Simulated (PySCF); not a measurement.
## Electronic structure of GeF (charge +1) in real space

| atom | x (Å) | y (Å) | z (Å) |
| --- | --- | --- | --- |
| Ge | 0.0000 | 0.0000 | -0.3431 |
| F | 0.0000 | 0.0000 | 1.3349 |

Method: PBE0/cc-pVTZ(-PP), non-relativistic Hamiltonian with scalar-relativistic core potentials where named, at a bond length of 1.678 Å in PySCF 2.14.0.

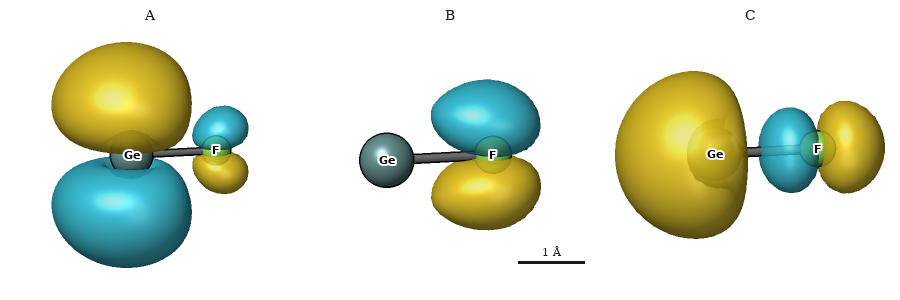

Figure 1. Three frontier orbitals, each drawn at the value that holds 80 % of its norm (yellow and cyan are the two phases), in no order; of a degenerate pair one member is drawn.

### Name the orbitals and rank them from lowest to highest energy.

Orbital B: π, occupied, −19.27 eV; mainly on F (90 %).
Orbital C: σ, occupied, −17.89 eV; shared between the atoms (Ge 65 %, F 35 %).
Orbital A: π, empty, −9.82 eV; mainly on Ge (95 %).

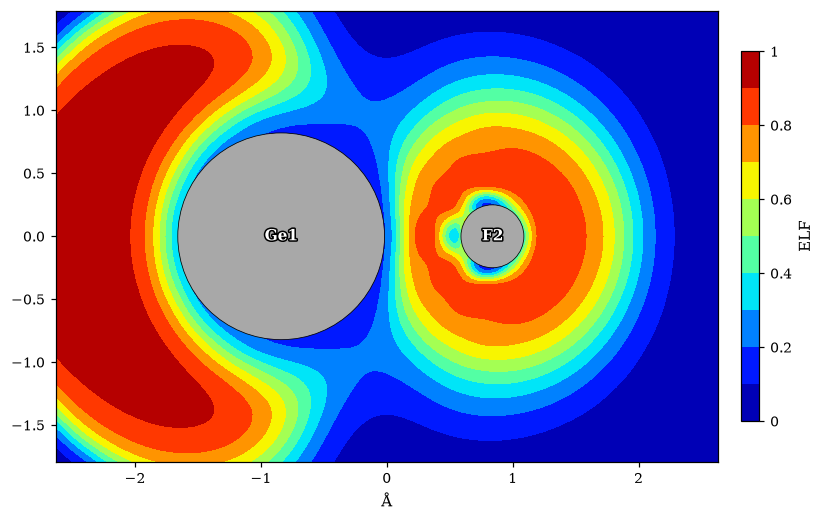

Figure 2. ELF on a plane that holds the molecular axis. Grey discs cover the atomic cores.

### Interpret the plot.

- The plane passes through Ge and F nuclei.
- Ge–F (1.68 Å): the ELF peaks at about 0.85 in the valence shell of F, 0.6 Å from its nucleus, and is about 0.20 at the midpoint.
- The ELF also peaks beside F2, away from the bonds: lone-pair regions.

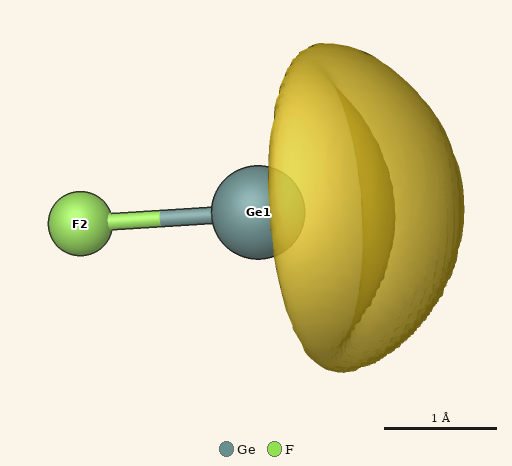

Figure 3. Isosurface of the electron localisation function at 0.9 (yellow), seen from one side. Core shells and regions of very low density are left out.

### Where are the electrons localised?

At this value the surface marks out one lobe on Ge, pointing away from the bonds (lone pairs).
